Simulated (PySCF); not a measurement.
**Single-point calculation of AlNH3**

The run: single-point calculation of AlNH3, multiplicity 2, SMILES [NH2][AlH]. Method and program: SVWN5/def2-TZVPP, UKS (PySCF 2.14.0).

The geometry was optimised with PBE0-D4/def2-TZVP.

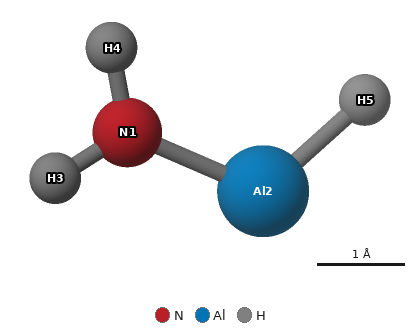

**Figure 1.** The structure (ball-and-stick view, seen at a tilt; atoms are numbered from 1 in the order of the input). Sticks mark near contacts. Bond lengths as drawn: Al–H 1.60 Å, Al–N 1.77 Å and H–N 1.01 Å.

### The input (run.py)
```python
from pyscf import gto, dft

mol = gto.M(
    atom='geometry.xyz',
    basis='def2-tzvpp',
    max_memory=1860,
    verbose=3,
    spin=1,
)

calc0 = dft.UKS(mol, xc='svwn')
calc0.conv_tol = 1e-10
calc0.grids.level = 5
calc0.kernel()
if not calc0.converged:
    calc0 = calc0.newton().run(calc0.mo_coeff, calc0.mo_occ)

etot = calc0.e_tot
print('E(%s) = %.9f' % ('SVWN5', etot))
```

### File geometry.xyz
```
5
AlH3N
N     -0.115384    -0.661324     0.171633
Al     0.858780     0.817532     0.072193
H      0.153104    -1.506131     0.649485
H     -1.025871    -0.772542    -0.248982
H      0.205577     2.029186    -0.751603
```

Run on 1 thread of Arm Neoverse V1, 24 GiB of memory available, shared host.

Command:
```bash
OMP_NUM_THREADS=1 python run.py
```

### The program's output
```
WARN: HOMO -0.158152106019386 >= LUMO -0.158152106019386

converged SCF energy = -297.480005378169  <S^2> = 0.75173134  2S+1 = 2.0017306
E(SVWN5) = -297.480005378
```

### Key numbers

| quantity | value |
| --- | --- |
| outcome | converged |
| total energy | −297.480005 hartree |
| basis functions | 115 |
| ⟨S²⟩ | 0.752 |
| dipole moment | 1.25 D |
| wall time | 18 s |
| peak memory | 0.43 GiB |
